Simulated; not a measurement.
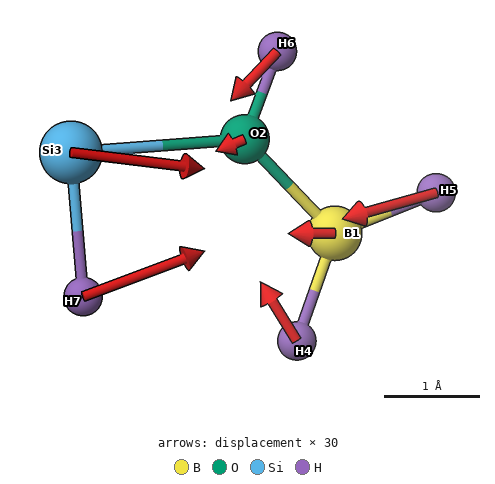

This is a relaxation of BSiH4O (charge +1). The starting structure is drawn; red arrows show the displacements, 30 times their true length. The two geometries are superimposed by the best rigid fit.

The picture is a ball-and-stick view, seen at a tilt.

The calculation used RKS PBE0-D4/def2-TZVP.

Input file:
```yaml
crystal:
  periodic: [false, false, false]
  atoms:
    - {symbol: B, position_ang: [-1.172749, 0.087006, -0.550483]}
    - {symbol: O, position_ang: [-0.107766, 0.437501, 0.347667]}
    - {symbol: Si, position_ang: [1.616427, -0.388781, 0.713640]}
    - {symbol: H, position_ang: [-0.972030, -0.898548, -1.208994]}
    - {symbol: H, position_ang: [-2.127348, 0.820273, -0.531054]}
    - {symbol: H, position_ang: [-0.287480, 1.249886, 0.878819]}
    - {symbol: H, position_ang: [1.246587, -1.450997, -0.329295]}
basis:
  gaussian: {orbitals: def2-TZVP}
total_charge: 1
hamiltonian: {xc: pbe0, dispersion: d4}
relax: {f_tol: 0.005, max_steps: 200}
```

Command:
```bash
dft run in.yaml --threads 2 --pin off --events-out ev --progress --plain --max-ram 4352MiB
```

Describe the change and its energy.

Si3 moves most after the best rigid fit: 0.051 Å. By element the largest moves are Si 0.051 Å, H 0.047 Å, B 0.018 Å, O 0.012 Å. Near-neighbour distances that change, for instance: O2–Si3 1.947 → 1.886 Å, Si3–H7 1.534 → 1.511 Å, B1–H4 1.202 → 1.181 Å, O2–H6 0.987 → 0.972 Å. Over 6 accepted moves (7 points after the start) the energy falls by 3.77 kJ/mol. Largest force component: 0.6 eV/Å at the start, 0.0016 eV/Å at the end. The line search rejected the trial step at point 6 of the run, counted from 0.

The PBE0-D4/def2-TZVP run behind this (7 atoms in its input) took 12 s on 2 threads of Intel Xeon Platinum 8488C. The host was shared, and the program was a development build.
